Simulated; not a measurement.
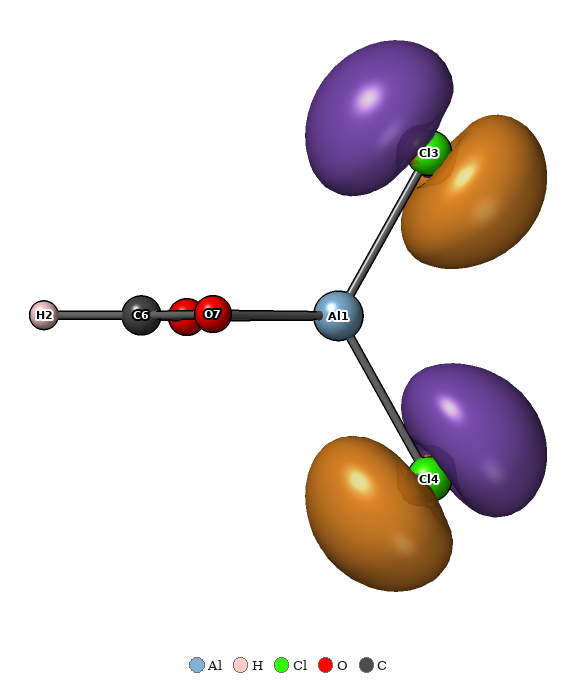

CHAlCl$_{2}$O$_{2}$. One frontier orbital at ±0.15 Å⁻³ᐟ² (orange and purple are the two phases), seen across its widest extent.

The product side of a reaction path; geometry: PBE0-D4/def2-TZVP.

Method: RKS PBE0-D4/def2-TZVPP.

The calculation's input:

```
crystal:
  periodic: [false, false, false]
  atoms:
    - {symbol: Al, position_ang: [0.332953, -0.878544, 0.016827]}
    - {symbol: H, position_ang: [-0.836781, 2.207918, -0.042302]}
    - {symbol: Cl, position_ang: [0.470806, -1.949379, -1.759140]}
    - {symbol: Cl, position_ang: [0.916588, -1.711493, 1.829379]}
    - {symbol: O, position_ang: [-1.218666, 0.195926, 0.138373]}
    - {symbol: C, position_ang: [-0.449560, 1.186173, -0.022768]}
    - {symbol: O, position_ang: [0.784560, 0.949397, -0.160370]}
basis:
  gaussian: {orbitals: def2-TZVPP}
hamiltonian: {xc: pbe0, dispersion: d4}
output: {orbitals: {seedname: orbitals}}
```

Run with:

```sh
dft run in.yaml --threads 4 --pin off --events-out ev --progress --plain --max-ram 9574MiB
```

Which orbital is it: HOMO or LUMO?

Answer. The HOMO, at −9.18 eV. By Hirshfeld shares it lies mainly on Cl4 (about 45 %) and Cl3 (about 45 %); largely a combination of lone pairs on Cl4 and Cl3.

Time and hardware: the PBE0-D4/def2-TZVPP run behind this (7 atoms in its input) needed 3 s of wall time on 4 threads of Arm Neoverse V2. The host was shared, and the program was a development build.
